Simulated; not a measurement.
Geometry relaxation of ZnNH₄OF (part 1 of 2)

The run: geometry relaxation of ZnNH₄OF. Method and program: UKS B3LYP-D4/def2-SVP.

It belongs to a series of runs on one base structure; here: end point B relaxed. Figures and captions count atoms from 1; the log counts them from 0 in places.

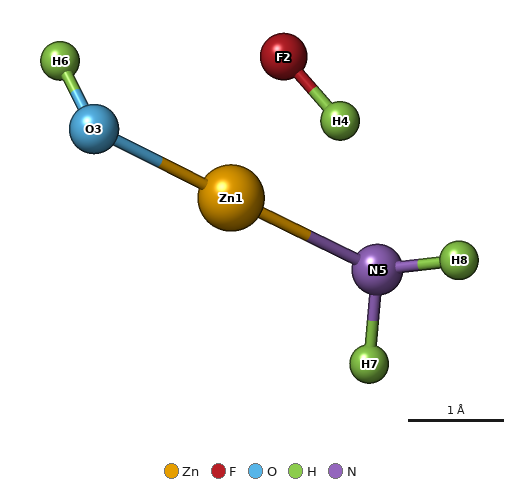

Figure 1. The input geometry (ball-and-stick view, seen at a tilt; atoms are numbered from 1 in the order of the input). Sticks mark near contacts.

The input
```yaml
crystal:
  periodic: [false, false, false]
  atoms:
    - { symbol: Zn, position_ang: [-0.055436, -0.57731, 0.737318] }
    - { symbol: F, position_ang: [-1.186163, 0.838597, -1.757157] }
    - { symbol: O, position_ang: [-1.339579, -1.606185, 1.407571] }
    - { symbol: H, position_ang: [-0.310239, 1.045195, -1.575893] }
    - { symbol: "N", position_ang: [1.296909, 0.531691, -0.005306] }
    - { symbol: H, position_ang: [-2.152496, -1.549903, 0.885862] }
    - { symbol: H, position_ang: [2.138102, 0.032197, -0.302165] }
    - { symbol: H, position_ang: [1.608802, 1.285718, 0.609869] }
magnetization:
  spin_polarized: true
basis:
  gaussian: { orbitals: def2-SVP }
hamiltonian:
  xc: b3lyp
  dispersion: d4
relax:
  f_tol: 0.03
  max_steps: 50
output:
  orbitals: {}
```

Launched with:
```bash
dft run input.yaml --threads 2 --pin off --max-ram 3072MiB --backend cpu --events-out ev --progress --plain --runs-dir out
```

The program's output
```
The last accepted step is kept in [file] (removed where the run ends without a failure and the disk answers)
Engine: dft, x86_64-unknown-linux-gnu
Functional definition: B3LYP
  parameter a0 = 0.2
  parameter ax = 0.72
  parameter ac = 0.81
  exchange = (1 - a0 - ax)*slater_x + ax*b88_x + a0*exact_x
  correlation = (1 - ac)*vwn_rpa_c + ac*lyp_c
973 factors; integrals over basis functions are off by at most 3.1e-4 eV
mean field evaluation 1: about -54714.5871 eV, gradient 6.3e1 eV
mean field evaluation 2: about -54666.9356 eV, gradient 1.2e2 eV
mean field evaluation 4: about -54728.4147 eV, gradient 1.0e1 eV
mean field evaluation 8: about -54728.8580 eV, gradient 1.8e-1 eV
mean field evaluation 16: about -54728.8582 eV, gradient 7.5e-5 eV
mean field -54728.85820552 eV, -2011.2484425003 hartree, gradient 7.5e-5 eV, S^2 0.000000; 0 other end points of the search recorded, 0 dependent functions left out
the calculation of the forces begins
reference -54728.85844975 eV, -2011.2484514757 hartree; 29, 29 occupied and 64, 64 virtual orbitals, 973 factors
relax step   1: F+E_penalty+E_count = -54729.01237905 eV  Δ(F+E_penalty+E_count) = +0.000e0 eV  max|allowed force component| = 1.265e0 eV/Å  Δτ_max = 0.0000 Å  (28 SCF iters, accepted)
these checks for a lower state are left out or cut short: starts, cluster_reference, orbital_swaps, neighbouring_geometries, increment
973 factors; integrals over basis functions are off by at most 3.2e-4 eV
mean field -54729.05056218 eV, -2011.2555114771 hartree, gradient 2.0e-5 eV, S^2 0.000000; 0 other end points of the search recorded, 0 dependent functions left out
[... from here on the field's lines of each further geometry are left out, up to the last ...]
relax step   2: F+E_penalty+E_count = -54729.21084322 eV  Δ(F+E_penalty+E_count) = -1.985e-1 eV  max|allowed force component| = 7.559e-1 eV/Å  Δτ_max = 0.1983 Å  (31 SCF iters, accepted)
relax step   3: F+E_penalty+E_count = -54729.36914494 eV  Δ(F+E_penalty+E_count) = -1.583e-1 eV  max|allowed force component| = 5.995e-1 eV/Å  Δτ_max = 0.1950 Å  (30 SCF iters, accepted)
relax step   4: F+E_penalty+E_count = -54729.45025193 eV  Δ(F+E_penalty+E_count) = -8.111e-2 eV  max|allowed force component| = 6.837e-1 eV/Å  Δτ_max = 0.1949 Å  (31 SCF iters, accepted)
relax step   5: F+E_penalty+E_count = -54729.47959390 eV  Δ(F+E_penalty+E_count) = -2.934e-2 eV  max|allowed force component| = 6.296e-1 eV/Å  Δτ_max = 0.1238 Å  (30 SCF iters, accepted)
relax step   6: F+E_penalty+E_count = -54729.49950633 eV  Δ(F+E_penalty+E_count) = -1.991e-2 eV  max|allowed force component| = 2.052e-1 eV/Å  Δτ_max = 0.0808 Å  (31 SCF iters, accepted)
relax step   7: F+E_penalty+E_count = -54729.50820399 eV  Δ(F+E_penalty+E_count) = -8.698e-3 eV  max|allowed force component| = 2.061e-1 eV/Å  Δτ_max = 0.0317 Å  (33 SCF iters, accepted)
relax step   8: F+E_penalty+E_count = -54729.56325869 eV  Δ(F+E_penalty+E_count) = -5.505e-2 eV  max|allowed force component| = 1.463e0 eV/Å  Δτ_max = 0.1959 Å  (31 SCF iters, accepted)
relax step   9: F+E_penalty+E_count = -54729.86063759 eV  Δ(F+E_penalty+E_count) = -2.974e-1 eV  max|allowed force component| = 1.075e0 eV/Å  Δτ_max = 0.1983 Å  (32 SCF iters, accepted)
relax step  10: F+E_penalty+E_count = -54729.94622768 eV  Δ(F+E_penalty+E_count) = -8.559e-2 eV  max|allowed force component| = 2.723e0 eV/Å  Δτ_max = 0.1945 Å  (31 SCF iters, accepted)
relax step  11: F+E_penalty+E_count = -54730.08030589 eV  Δ(F+E_penalty+E_count) = -1.341e-1 eV  max|allowed force component| = 1.731e0 eV/Å  Δτ_max = 0.0830 Å  (31 SCF iters, accepted)
relax step  12: F+E_penalty+E_count = -54730.12861845 eV  Δ(F+E_penalty+E_count) = -4.831e-2 eV  max|allowed force component| = 1.424e0 eV/Å  Δτ_max = 0.1951 Å  (30 SCF iters, accepted)
relax step  13: F+E_penalty+E_count = -54730.06147807 eV  Δ(F+E_penalty+E_count) = +6.714e-2 eV  max|allowed force component| = 1.630e0 eV/Å  Δτ_max = 0.1953 Å  (30 SCF iters, rejected (line search))
relax step  14: F+E_penalty+E_count = -54730.22517655 eV  Δ(F+E_penalty+E_count) = -9.656e-2 eV  max|allowed force component| = 3.463e-1 eV/Å  Δτ_max = 0.0959 Å  (32 SCF iters, accepted)
relax step  15: F+E_penalty+E_count = -54730.23225418 eV  Δ(F+E_penalty+E_count) = -7.078e-3 eV  max|allowed force component| = 2.181e-1 eV/Å  Δτ_max = 0.0422 Å  (32 SCF iters, accepted)
relax step  16: F+E_penalty+E_count = -54730.23562977 eV  Δ(F+E_penalty+E_count) = -3.376e-3 eV  max|allowed force component| = 4.911e-2 eV/Å  Δτ_max = 0.0423 Å  (33 SCF iters, accepted)
relax step  17: F+E_penalty+E_count = -54730.23589993 eV  Δ(F+E_penalty+E_count) = -2.702e-4 eV  max|allowed force component| = 3.782e-2 eV/Å  Δτ_max = 0.0167 Å  (33 SCF iters, accepted)
the calculation of the forces begins
reference -54730.06674960 eV, -2011.2928556762 hartree; 29, 29 occupied and 64, 64 virtual orbitals, 975 factors
relax step  18: F+E_penalty+E_count = -54730.23596961 eV  Δ(F+E_penalty+E_count) = -6.969e-5 eV  max|allowed force component| = 1.216e-2 eV/Å  Δτ_max = 0.0082 Å  (25 SCF iters, accepted)
```

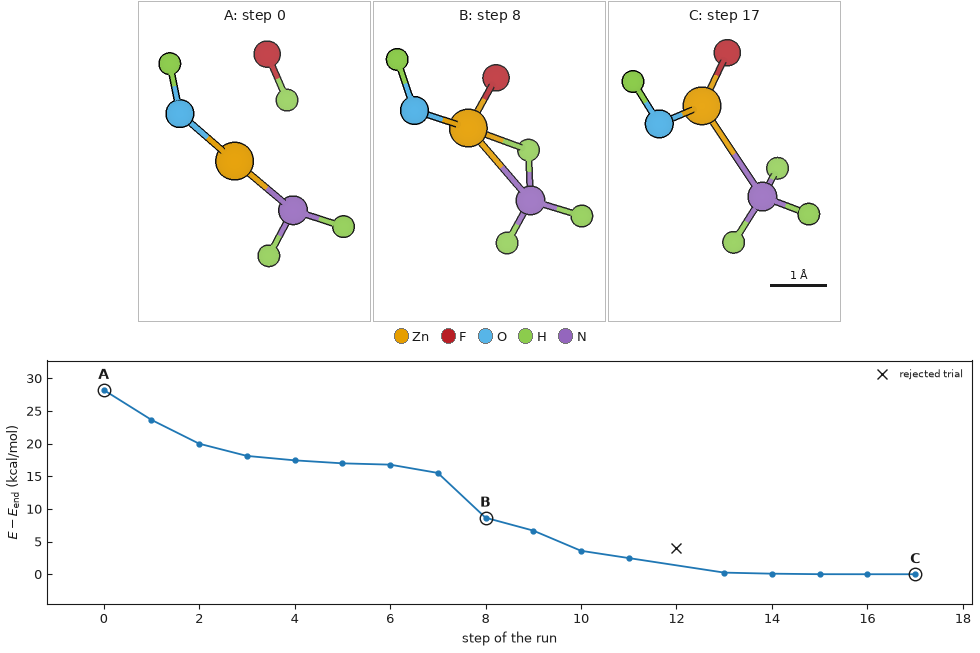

Figure 2. Frames of the relaxation (ball-and-stick view, seen at a tilt) above the curves, on which the letters mark them (the first geometry is step 0 here and step 1 in the log).

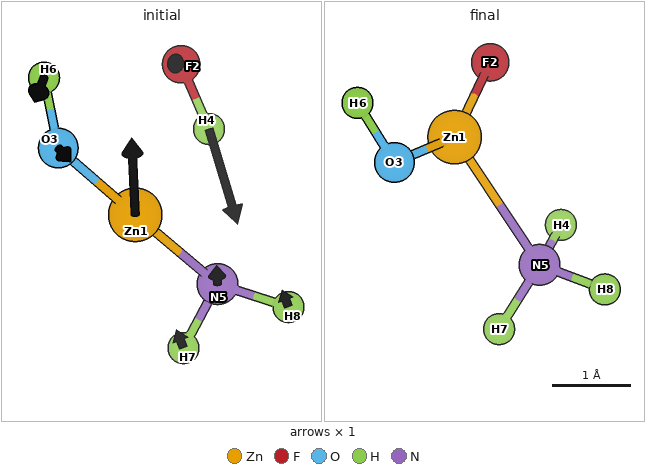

Figure 3. Before (left) and after (right) the relaxation, at one scale (ball-and-stick view, seen at a tilt). The black arrows give the displacements, at true length. After 17 geometry steps the energy has fallen by 28.2 kcal/mol. The largest force component goes from 1.3 to 0.012 eV/Å. The line search rejected the trial step at point 12 (counted from 0) and went back. H4 moves most after the best rigid fit: 1.30 Å. By element the largest moves are H 1.30 Å, Zn 1.16 Å, F 0.34 Å, O 0.31 Å, N 0.28 Å. Among the contacts that change: F2–H4 0.918 → 2.303 Å, H4–N5 2.305 → 1.024 Å, Zn1–F2 3.083 → 1.803 Å, Zn1–N5 1.900 → 2.157 Å. New bonds form: H4–N5 (2.31 → 1.02 Å), Zn1–F2 (3.08 → 1.80 Å). Bonds break: F2–H4 (0.92 → 2.30 Å). Among the angles that change: O3–Zn1–N5 179.0° → 115.5°, Zn1–N5–H7 114.5° → 118.1°. (Atoms are counted from 1 in the order of the input.)

```
975 factors; integrals over basis functions are off by at most 1.2e-3 eV
mean field -54730.06649615 eV, -2011.2928463620 hartree, gradient 1.7e-5 eV, S^2 0.000000; 1 other end points of the search recorded, 0 dependent functions left out
the calculation of the forces begins
reference -54730.06674960 eV, -2011.2928556762 hartree; 29, 29 occupied and 64, 64 virtual orbitals, 975 factors
Total energy: -54730.23622307 eV, -2011.2990837111 hartree
Atom 0 at    -0.859525    -0.301503    -0.072601 Å, force    -0.003122    -0.004638     0.009626 eV/Å
Atom 1 at    -1.277983     0.631227    -1.557925 Å, force    -0.004581     0.005497    -0.012064 eV/Å
Atom 2 at    -1.130533    -1.436531     1.300440 Å, force     0.007676     0.003827    -0.001630 eV/Å
Atom 3 at     0.905529     1.125201    -1.016552 Å, force    -0.007052     0.004263    -0.010639 eV/Å
Atom 4 at     1.104493     0.584431    -0.169565 Å, force     0.005087    -0.006043     0.012158 eV/Å
Atom 5 at    -2.023300    -1.804212     1.295897 Å, force    -0.004015    -0.001408    -0.000302 eV/Å
Atom 6 at     1.900781    -0.028323    -0.351908 Å, force     0.005742    -0.002193    -0.001417 eV/Å
Atom 7 at     1.380437     1.229711     0.572312 Å, force     0.000264     0.000695     0.004267 eV/Å
Dipole moment:     0.721618     0.237529     0.081319 e Å
```

Trajectory as extended XYZ (Å, eV, eV/Å), 18 frames, from step=1 to step=18
```
8
Properties=species:S:1:pos:R:3:forces:R:3 step=1 energy=-54729.01238
Zn   -0.0554   -0.5773    0.7373    0.5659   0.6124  -0.5029
F    -1.1862    0.8386   -1.7572   -0.8840  -0.3014  -0.0612
O    -1.3396   -1.6062    1.4076    0.0031   0.0119  -0.0148
H    -0.3102    1.0452   -1.5759    1.2655   0.1223   0.5066
N     1.2969    0.5317   -0.0053   -0.8753  -0.4140   0.0456
H    -2.1525   -1.5499    0.8859    0.0061  -0.0139   0.0212
H     2.1381    0.0322   -0.3022   -0.0576   0.0143   0.0154
H     1.6088    1.2857    0.6099   -0.0237  -0.0316  -0.0100
8
Properties=species:S:1:pos:R:3:forces:R:3 step=2 energy=-54729.21084
Zn   -0.0858   -0.5385    0.6702    0.0090   0.2051  -0.2668
F    -1.0908    0.8107   -1.6715   -0.3326  -0.1866   0.0714
O    -1.3309   -1.5868    1.3868    0.0249   0.0439  -0.0449
H    -0.2038    0.9764   -1.4234    0.7559   0.0120   0.3897
N     1.2360    0.5578   -0.0726   -0.3862  -0.1318  -0.0325
H    -2.1592   -1.5540    0.8873    0.0247  -0.0106   0.0275
H     2.0787    0.0448   -0.3434   -0.0517   0.0383  -0.0728
H     1.5556    1.2897    0.5667   -0.0441   0.0298  -0.0715
8
Properties=species:S:1:pos:R:3:forces:R:3 step=3 energy=-54729.36914
Zn   -0.1377   -0.5078    0.6024   -0.3448  -0.0508  -0.1218
F    -0.9772    0.7690   -1.5584   -0.4076  -0.1902   0.0344
O    -1.3337   -1.5762    1.3712    0.0168   0.0424  -0.0467
H    -0.0764    0.9265   -1.2844    0.5995   0.0382   0.2686
N     1.1738    0.5814   -0.1355    0.5344   0.0718   0.0804
H    -2.1766   -1.5676    0.8960    0.0177  -0.0131   0.0271
H     2.0248    0.0647   -0.4033   -0.3009   0.1996  -0.0198
H     1.5029    1.3098    0.5120   -0.1151  -0.0978  -0.2221
8
Properties=species:S:1:pos:R:3:forces:R:3 step=4 energy=-54729.45025
Zn   -0.1879   -0.4693    0.5233   -0.4194  -0.1648  -0.0051
F    -0.9334    0.6655   -1.3991   -0.4138  -0.1445  -0.0387
O    -1.3502   -1.5496    1.3269   -0.0162  -0.0179   0.0152
H     0.0061    0.8717   -1.1683    0.3725   0.1153   0.0578
N     1.1740    0.6063   -0.1682   -0.3665   0.1198   0.0129
H    -2.2036   -1.5605    0.8717    0.0289   0.0030   0.0122
H     1.9993    0.1075   -0.4450    0.6837  -0.4115  -0.3543
H     1.4957    1.3284    0.4588    0.1307   0.5006   0.3000
8
Properties=species:S:1:pos:R:3:forces:R:3 step=5 energy=-54729.47959
Zn   -0.2269   -0.4515    0.4801   -0.2337  -0.2197   0.1583
F    -0.9418    0.5869   -1.3039   -0.0529   0.0639  -0.1070
O    -1.3745   -1.5377    1.2988   -0.0328  -0.0886   0.1016
H     0.0364    0.8450   -1.1095    0.1671   0.0703  -0.0204
N     1.1897    0.6187   -0.1723    0.6296   0.1135   0.0062
H    -2.2315   -1.5571    0.8514    0.0319   0.0174  -0.0055
H     2.0364    0.1187   -0.4897   -0.4158   0.2908   0.1276
H     1.5121    1.3769    0.4452   -0.0934  -0.2477  -0.2609
8
Properties=species:S:1:pos:R:3:forces:R:3 step=6 energy=-54729.49951
Zn   -0.2669   -0.4698    0.4815   -0.0613   0.0874  -0.1426
F    -0.8873    0.6337   -1.3344   -0.2052  -0.0923  -0.0140
O    -1.3896   -1.5652    1.3304    0.0390  -0.0033   0.0232
H     0.1140    0.8559   -1.0896    0.1207   0.0247   0.0842
N     1.1761    0.6104   -0.1674    0.0764   0.0507   0.0189
H    -2.2487   -1.5932    0.8883   -0.0162  -0.0040  -0.0023
H     2.0087    0.1399   -0.5214    0.0397  -0.0225   0.0301
H     1.4938    1.3883    0.4128    0.0069  -0.0406   0.0026
```

The B3LYP-D4/def2-SVP relaxation behind this (8 atoms in its input) needed 38 s of wall time on 2 threads of Intel Xeon Gold 6455B (Sapphire Rapids), with a peak memory of 0.3 GiB. The host was shared with other jobs. The program was a development build.
